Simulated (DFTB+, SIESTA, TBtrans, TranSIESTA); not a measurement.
# Green-function transport: Li chain with one bond drawn out by 0.8 Å

A study of how the conductance of Li chain with one bond drawn out by 0.8 Å changes with the level of theory. The current runs along the third cell vector; the first and last atoms are layers of the leads.

Method: PBE, numerical atomic orbitals (DZP), PseudoDojo norm-conserving files converted to PSML; other levels are named step by step, in the first sound run; inputs show where later runs differ, in SIESTA 5.4.2, TranSIESTA 5.4.2, TBtrans 5.4.2, DFTB+ 25.1 and DFTB+ 25.1, with a numpy script.

### 1. Starting point

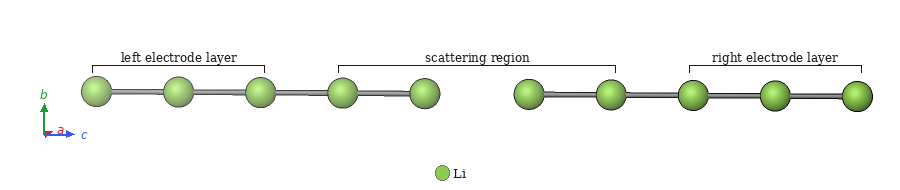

The cell as given, from the side, with the c axis across the page (lithium green).

The cell holds 10 atoms: 10 Li. Cell: a = 9.000 Å, b = 9.000 Å, c = 30.300 Å, α = 90.0°, β = 90.0°, γ = 90.0°. Regions: left electrode layer, 3 atoms (3 Li); scattering region, 4 atoms (4 Li); right electrode layer, 3 atoms (3 Li). Vacuum lies along a and b. The structure's axis is c.

Coordinates:

```xyz
10
Lattice="9.0000 0.0000 0.0000 0.0000 9.0000 0.0000 0.0000 0.0000 30.3000" Properties=species:S:1:pos:R:3
Li    4.5000    4.5000    1.4750
Li    4.5000    4.5000    4.4250
Li    4.5000    4.5000    7.3750
Li    4.5000    4.5000   10.3250
Li    4.5000    4.5000   13.2750
Li    4.5000    4.5000   17.0250
Li    4.5000    4.5000   19.9750
Li    4.5000    4.5000   22.9250
Li    4.5000    4.5000   25.8750
Li    4.5000    4.5000   28.8250
```

### 2. Bulk run of the lead

First the electrode alone: a periodic run of one principal layer, saved for the self-energies. Its Fermi level is the reference for all that follows.

Input file ELEC.fdf:

```
SystemLabel ELEC
NumberOfAtoms 3
NumberOfSpecies 1
%block ChemicalSpeciesLabel
  1 3 Li
%endblock ChemicalSpeciesLabel
LatticeConstant 1.0 Ang
%block LatticeVectors
  9.000000 0.000000 0.000000
  0.000000 9.000000 0.000000
  0.000000 0.000000 8.850000
%endblock LatticeVectors
AtomicCoordinatesFormat Ang
%block AtomicCoordinatesAndAtomicSpecies
  4.500000 4.500000 1.475000 1
  4.500000 4.500000 4.425000 1
  4.500000 4.500000 7.375000 1
%endblock AtomicCoordinatesAndAtomicSpecies
XC.Functional GGA
XC.Authors PBE
PAO.BasisSize DZP
PAO.EnergyShift 0.01 Ry
PAO.SplitNorm 0.15
Mesh.Cutoff 300 Ry
ElectronicTemperature 300 K
Spin non-polarized
MaxSCFIterations 200
SCF.MustConverge true
SCF.DM.Tolerance 0.0001
SCF.H.Tolerance 0.001 eV
SCF.Mixer.Method Pulay
SCF.Mixer.Weight 0.1
SCF.Mixer.History 10
WriteMullikenPop 1
PAO.Polarization.NonPerturbative true
%block kgrid.MonkhorstPack
  1 0 0 0.0
  0 1 0 0.0
  0 0 34 0.0
%endblock kgrid.MonkhorstPack
Diag.ParallelOverK true
TS.HS.Save true
```

Command:

```console
OMP_NUM_THREADS=1 siesta ELEC.fdf > dzp.lead.out
```

The program printed:

```text
[set-up: chosen lines alone; mixer, timer, moment and ruler lines and repeats of a warning are left out throughout]
                           *  WELCOME TO SIESTA  *
reinit: Reading from file ELEC.fdf
reinit: System Label: ELEC
Semicore shell(s) with  2 electrons included in the valence for Li
%block PAO.Basis                 # Define Basis set
# WARNING: This information might be incomplete!
Li                    3                    # Species label, number of l-shells
 n=1   0   1                         # n, l, Nzeta
   2.447
   1.000
 n=2   0   2                         # n, l, Nzeta
   8.986      6.783
   1.000      1.000
 n=2   1   1                         # n, l, Nzeta
   8.986
   1.000
%endblock PAO.Basis
siesta: System type = bulk
initatomlists: Number of atoms, orbitals, and projectors:      3    18    24
redata: Spin configuration                          = none
redata: Mesh Cutoff                                 =   300.0000 Ry
redata: Max. number of SCF Iter                     =      200
Total number of electrons:     9.000000
siesta: k-grid: Number of k-points = 18
Attempting to read DM from file... Failed...
InitMesh: MESH = 96 x 96 x 96 = 884736
InitMesh: Mesh cutoff (required, used) =   300.000   314.456 Ry
[...]
iscf     Eharris(eV)        E_KS(eV)     FreeEng(eV)     dDmax    Ef(eV) dHmax(eV)
   scf:    1     -584.831377     -584.169948     -584.174345  0.687006 -3.631096  0.325367
   scf:    2     -584.170053     -584.170001     -584.174397  0.000983 -3.605451  0.290753
   scf:    3     -584.170430     -584.170219     -584.174610  0.008578 -3.385105  0.006179
   scf:    4     -584.170216     -584.170217     -584.174611  0.000112 -3.385257  0.001193
   scf:    5     -584.170218     -584.170218     -584.174611  0.000023 -3.384618  0.000297
SCF Convergence by DM+H criterion
max |DM_out - DM_in|         :     0.0000228471
max |H_out - H_in|      (eV) :     0.0002968971
SCF cycle converged after 5 iterations
[...]
siesta: E_KS(eV) =             -584.1702
[...]
Max    0.000000    constrained
[...]
siesta: Final energy (eV):
siesta:  Band Struct. =    -320.157019
siesta:       Kinetic =     422.618646
siesta:       Hartree =     266.096649
siesta:         Edftu =       0.000000
siesta:       Eso     =       0.000000
siesta:    Ext. field =       0.000000
siesta:         Exch. =    -125.861397
siesta:         Corr. =      -6.284397
siesta:     Bulk bias =       0.000000
siesta:   Exch.-corr. =    -132.145794
siesta:  Ion-electron =   -1105.179674
siesta:       Ion-ion =     -35.560045
siesta:       Ekinion =       0.000000
siesta: D3 dispersion =       0.000000
siesta:         Total =    -584.170218
siesta:         Fermi =      -3.384618
[...]
WARNING: BASIS_ENTHALPY and BASIS_HARRIS_ENTHALPY files are deprecated. They will be removed in future releases.
[...]
Mulliken Atomic Populations:
Atom #   charge [q] valence [e]  Species
     1    -0.000000    3.000000  Li
     2    -0.000000    3.000000  Li
     3     0.000000    3.000000  Li
--------------------
 Total    -0.000000
[...]
InitMesh               1       0.078       0.078     0.85
[...]
Job completed
Job completed
```

Run time: 9.8 s. Hardware: 1 MPI rank of Intel Xeon 6975P-C (Granite Rapids), shared host; peak memory 0.28 GiB.

Numbers from this step:

```yaml
free_energy: -584.1746 eV
fermi_energy: -3.385 eV
orbitals: 18
largest_coupling_past_the_next_principal_layer: 0 eV
```

SIESTA lists orbital radii in bohr. The longest on the lead's atoms, 8.99 bohr, is 4.76 Å, so two such orbitals overlap up to 9.51 Å; the nearest atoms of layers two apart are 11.80 Å apart. The projectors of the pseudopotentials let the Hamiltonian reach a little farther than the overlap.

The open system couples each principal layer to its neighbours alone. The stored Hamiltonian has no element past the next layer.

### 3. Self-consistent junction, 0 V, case PBE, DZP

This step: PBE, numerical atomic orbitals (DZP), PseudoDojo norm-conserving files converted to PSML; open system by non-equilibrium Green functions (TranSIESTA 5.4.2).

Now the junction itself. A periodic cycle gives a start, then the density is found from Green functions with open boundaries, summed on a complex contour that starts below the deepest valence shell.

Input file DEV.fdf:

```
SystemLabel DEV
NumberOfAtoms 10
NumberOfSpecies 1
%block ChemicalSpeciesLabel
  1 3 Li
%endblock ChemicalSpeciesLabel
LatticeConstant 1.0 Ang
%block LatticeVectors
  9.000000 0.000000 0.000000
  0.000000 9.000000 0.000000
  0.000000 0.000000 30.300000
%endblock LatticeVectors
AtomicCoordinatesFormat Ang
%block AtomicCoordinatesAndAtomicSpecies
  4.500000 4.500000 1.475000 1
  4.500000 4.500000 4.425000 1
  4.500000 4.500000 7.375000 1
  4.500000 4.500000 10.325000 1
  4.500000 4.500000 13.275000 1
  4.500000 4.500000 17.025000 1
  4.500000 4.500000 19.975000 1
  4.500000 4.500000 22.925000 1
  4.500000 4.500000 25.875000 1
  4.500000 4.500000 28.825000 1
%endblock AtomicCoordinatesAndAtomicSpecies
XC.Functional GGA
XC.Authors PBE
PAO.BasisSize DZP
PAO.EnergyShift 0.01 Ry
PAO.SplitNorm 0.15
Mesh.Cutoff 300 Ry
ElectronicTemperature 300 K
Spin non-polarized
MaxSCFIterations 200
SCF.MustConverge true
SCF.DM.Tolerance 0.002
SCF.H.Tolerance 0.03 eV
TS.SCF.DM.Tolerance 0.0001
TS.SCF.H.Tolerance 2.205e-04 Ry
SCF.Mixer.Method Pulay
SCF.Mixer.Weight 0.1
SCF.Mixer.History 10
WriteMullikenPop 1
PAO.Polarization.NonPerturbative true
%block kgrid.MonkhorstPack
  1 0 0 0.0
  0 1 0 0.0
  0 0 5 0.0
%endblock kgrid.MonkhorstPack
%block TS.Elecs
  Left
  Right
%endblock TS.Elecs
%block TS.Elec.Left
  HS ELEC.TSHS
  chemical-potential Left
  semi-inf-direction -A3
  electrode-position 1
  bulk true
  Eta 0.0001 eV
  Out-of-core true
  tbt.Out-of-core false
%endblock TS.Elec.Left
%block TS.Elec.Right
  HS ELEC.TSHS
  chemical-potential Right
  semi-inf-direction +A3
  electrode-position end -1
  bulk true
  Eta 0.0001 eV
  Out-of-core true
  tbt.Out-of-core false
%endblock TS.Elec.Right
%block TS.ChemPots
  Left
  Right
%endblock TS.ChemPots
%block TS.ChemPot.Left
  mu V/2
  contour.eq
    begin
      C-Left
      T-Left
    end
%endblock TS.ChemPot.Left
%block TS.Contour.C-Left
  part circle
  from -70.0 eV + V/2 to -10 kT + V/2
  points 40
  method g-legendre
%endblock TS.Contour.C-Left
%block TS.Contour.T-Left
  part tail
  from prev to inf
  points 10
  method g-fermi
%endblock TS.Contour.T-Left
%block TS.ChemPot.Right
  mu -V/2
  contour.eq
    begin
      C-Right
      T-Right
    end
%endblock TS.ChemPot.Right
%block TS.Contour.C-Right
  part circle
  from -70.0 eV - V/2 to -10 kT - V/2
  points 40
  method g-legendre
%endblock TS.Contour.C-Right
%block TS.Contour.T-Right
  part tail
  from prev to inf
  points 10
  method g-fermi
%endblock TS.Contour.T-Right
TS.Elecs.Neglect.Principal true
TS.Contours.Eq.Pole 2.5 eV
%block TS.Contours.nEq
  neq
%endblock TS.Contours.nEq
%block TS.Contour.nEq.neq
  part line
  from -|V|/2 - 5 kT to |V|/2 + 5 kT
  delta 0.02 eV
  method mid-rule
%endblock TS.Contour.nEq.neq
Diag.ParallelOverK true
SaveElectrostaticPotential true
DM.UseSaveDM true
SolutionMethod transiesta
TS.Voltage 0 eV
TS.SCF.dQ.Converge false
TS.Contours.nEq.Eta 0.005 eV
```

Command:

```console
OMP_NUM_THREADS=1 siesta DEV.fdf > dzp.scf0.out
```

The program printed:

```text
[set-up: chosen lines alone; mixer, timer, moment and ruler lines and repeats of a warning are left out throughout]
                           *  WELCOME TO SIESTA  *
reinit: Reading from file DEV.fdf
reinit: System Label: DEV
Semicore shell(s) with  2 electrons included in the valence for Li
# WARNING: This information might be incomplete!
siesta: System type = bulk
initatomlists: Number of atoms, orbitals, and projectors:     10    60    80
redata: Spin configuration                          = none
redata: Mesh Cutoff                                 =   300.0000 Ry
redata: Max. number of SCF Iter                     =      200
Total number of electrons:    30.000000
siesta: k-grid: Number of k-points = 3
ts: Voltage                                         =    0.0000 Volts
ts: Electronic temperature                          =  300.000000 K
ts: Solution method                                 =    BTD
ts:           >> Electrodes <<
ts: >> Left
ts:   Semi-infinite direction for electrode         = negative wrt. E3
ts:   Chemical shift                                =    0.000000 eV
ts:   Electronic temperature                        =  300.000000 K
ts:   Bulk H, S in electrode region                 =    T
ts: >> Right
ts:   Semi-infinite direction for electrode         = positive wrt. E3
ts:   Chemical shift                                =    0.000000 eV
ts:   Electronic temperature                        =  300.000000 K
ts:   Bulk H, S in electrode region                 =    T
ts:            >> Residual contour <<
ts:    Number of poles                              =   16
ts:          >> Equilibrium contour <<
 Left principal cell is perfect!
 Right principal cell is perfect!
Attempting to read DM, EDM from TSDE file... Failed...
Attempting to read DM from file... Failed...
transiesta: Initialization run using siesta
InitMesh: MESH = 96 x 96 x 320 = 2949120
InitMesh: Mesh cutoff (required, used) =   300.000   308.260 Ry
[...]
iscf     Eharris(eV)        E_KS(eV)     FreeEng(eV)     dDmax    Ef(eV) dHmax(eV)
   scf:    1    -1948.268920    -1946.644292    -1946.651400  0.689686 -3.574854  3.282752
   scf:    2    -1946.667284    -1946.957823    -1946.967453  0.065790 -3.665933  1.906902
   scf:    3    -1947.093142    -1947.048286    -1947.058429  0.009924 -3.615958  0.842457
   scf:    4    -1947.110408    -1947.091720    -1947.104014  0.020577 -3.559282  0.277188
   scf:    5    -1947.095849    -1947.094837    -1947.107621  0.007087 -3.527954  0.198823
   scf:    6    -1947.087156    -1947.092069    -1947.105143  0.009230 -3.438953  0.157929
   scf:    7    -1947.096894    -1947.095530    -1947.108159  0.006899 -3.425326  0.029016
   scf:    8    -1947.095197    -1947.095431    -1947.108197  0.001371 -3.413922  0.029304
SCF Convergence by DM+H criterion
max |DM_out - DM_in|         :     0.0013709104
max |H_out - H_in|      (eV) :     0.0293043192
SCF cycle converged after 8 iterations
[...]
*  WELCOME TO TRANSIESTA  *
[...]
transiesta: Charge distribution, target =     30.00000
Total charge                  [Q]  :     30.00000
Device                        [D]  :     11.49061
Left                          [E1] :     8.48986
Left                 / device [C1] :     0.50536
Right                         [E2] :     8.48986
Right                / device [C2] :     0.50536
Other                         [O]  :      0.51896
Excess charge                [dQ]  :  3.55271E-15
ts-q:         D        E1        C1        E2        C2         dQ
ts-q:    11.560     8.490     0.507     8.490     0.507  0.727E-01
[...]
iscf     Eharris(eV)        E_KS(eV)     FreeEng(eV)     dDmax    Ef(eV) dHmax(eV)
ts-scf:    1    -2032.268396    -2031.978516    -2031.978516  0.014769 -3.413922  0.321950
ts-q:    11.474     8.490     0.501     8.490     0.501 -0.252E-01
ts-scf:    2    -2031.269092    -2031.634954    -2031.634954  0.009498 -3.413922  0.247017
ts-q:    11.509     8.490     0.502     8.490     0.502  0.131E-01
ts-scf:    3    -2031.902897    -2031.768699    -2031.768699  0.003550 -3.413922  0.034476
ts-q:    11.505     8.490     0.501     8.490     0.501  0.671E-02
ts-scf:    4    -2031.717895    -2031.743526    -2031.743526  0.001525 -3.413922  0.001632
ts-q:    11.505     8.490     0.502     8.490     0.502  0.711E-02
ts-scf:    5    -2031.745848    -2031.744675    -2031.744675  0.000183 -3.413922  0.002035
ts-q:    11.504     8.490     0.502     8.490     0.502  0.575E-02
ts-scf:    6    -2031.732660    -2031.738715    -2031.738715  0.000264 -3.413922  0.012359
ts-q:    11.505     8.490     0.502     8.490     0.502  0.701E-02
ts-scf:    7    -2031.747349    -2031.742995    -2031.742995  0.000191 -3.413922  0.000532
ts-q:    11.505     8.490     0.502     8.490     0.502  0.706E-02
ts-scf:    8    -2031.743522    -2031.743257    -2031.743257  0.000007 -3.413922  0.000073
SCF Convergence by DM+H criterion
max |DM_out - DM_in|         :     0.0000072131
max |H_out - H_in|      (eV) :     0.0000731646
     Q(TS) - Q(dev)          :     0.0070603294
SCF cycle converged after 8 iterations
[...]
siesta: E_KS(eV) =            -1947.1585
[...]
Max    0.206687    constrained
[...]
Max    0.206687    constrained
[...]
transiesta: Charge distribution, target =     30.00000
Total charge                  [Q]  :     30.00706
Device                        [D]  :     11.50508
Left                          [E1] :     8.48986
Left                 / device [C1] :     0.50165
Right                         [E2] :     8.48986
Right                / device [C2] :     0.50165
Other                         [O]  :      0.51896
Excess charge                [dQ]  :  7.06033E-03
[...]
siesta: Final energy (eV):
siesta:  Band Struct. =   -1069.036669
siesta:       Kinetic =    1407.420416
siesta:       Hartree =     880.563040
siesta:         Edftu =       0.000000
siesta:       Eso     =       0.000000
siesta:    Ext. field =       0.000000
siesta:         Exch. =    -419.181100
siesta:         Corr. =     -20.913184
siesta:     Bulk bias =       0.000000
siesta:   Exch.-corr. =    -440.094285
siesta:  Ion-electron =   -3672.119449
siesta:       Ion-ion =    -122.928220
siesta:       Ekinion =       0.000000
siesta: D3 dispersion =       0.000000
siesta:         Total =   -1947.158497
ts:         E-dN  =       0.000000
ts:     Band Stru =    -430.083237
ts:       Kinetic =     562.673333
ts:      Ion-elec =   -2911.957126
ts:         Total =   -2031.743257
siesta:         Fermi =      -3.413922
siesta: Atomic forces (eV/Ang):
siesta:      1   -0.000000   -0.000000   -0.019008
siesta:      2    0.000000    0.000000    0.028925
siesta:      3    0.000000   -0.000000   -0.023096
siesta:      4   -0.000000   -0.000000    0.033549
siesta:      5   -0.000000    0.000000    0.206687
siesta:      6   -0.000000    0.000000   -0.206687
siesta:      7    0.000000    0.000000   -0.033549
siesta:      8    0.000000    0.000000    0.023096
siesta:      9   -0.000000    0.000000   -0.028925
siesta:     10    0.000000    0.000000    0.019008
siesta: ----------------------------------------
siesta:    Tot    0.000000    0.000000    0.000000
[...]
WARNING: BASIS_ENTHALPY and BASIS_HARRIS_ENTHALPY files are deprecated. They will be removed in future releases.
[...]
Mulliken Atomic Populations:
Atom #   charge [q] valence [e]  Species
     1    -0.000558    3.000558  Li
     2    -0.001666    3.001666  Li
     3     0.002059    2.997941  Li
     4     0.019898    2.980102  Li
     5    -0.023264    3.023264  Li
     6    -0.023264    3.023264  Li
     7     0.019898    2.980102  Li
     8     0.002059    2.997941  Li
     9    -0.001666    3.001666  Li
    10    -0.000558    3.000558  Li
--------------------
 Total    -0.007060
dhscf: Vacuum level (max, mean) =   -0.101079   -0.133352 eV
[...]
InitMesh               1       0.069       0.069     0.13
[...]
Job completed
Job completed
```

Wall time 55 s (1 MPI rank); peak memory 0.56 GiB.

This step gave:

```
orbitals                         : 60
excess charge of the open region : 0.00706 e
```

The open region is not held to a fixed charge; it ends 0.0071 electron over neutrality, which is small.

(Continued in part 2 of 3.)

[Logs are printed without paths, hosts, clocks, repeated set-up lines and the standing remarks that a program may print on its own settings, such as how far it seeks lower states.]

[Hosts, paths, dates, database ids (printed as entryN), source tags and the programs' standing remarks are cut or masked in the printed files.]

[The hand estimate by Mott's formula is printed only where it lies within 25 % of the full integral.]
